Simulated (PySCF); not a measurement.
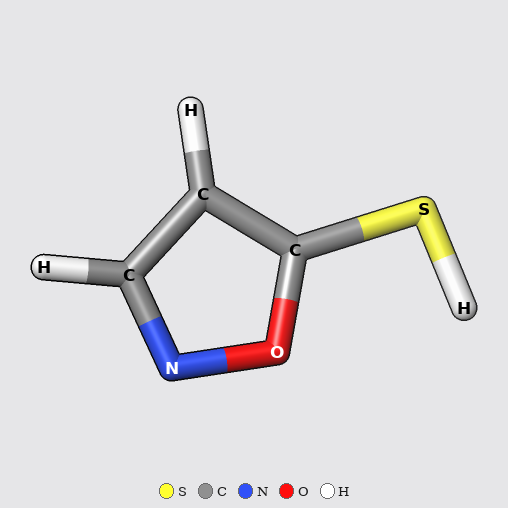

The computed structure is the end point of a PBE0-D3(BJ)/def2-SVP optimisation. No frequency run is at hand to confirm it as a minimum. Method: PBE0-D3(BJ)/def2-SVP, gas phase (PySCF 2.14.0).

### What are the rotational constants?

9.512, 2.155, 1.757 GHz.

Run time: the PBE0-D3(BJ)/def2-SVP geometry optimisation behind this (9 atoms in its input) took 19 s of wall time on one thread (processor not recorded).
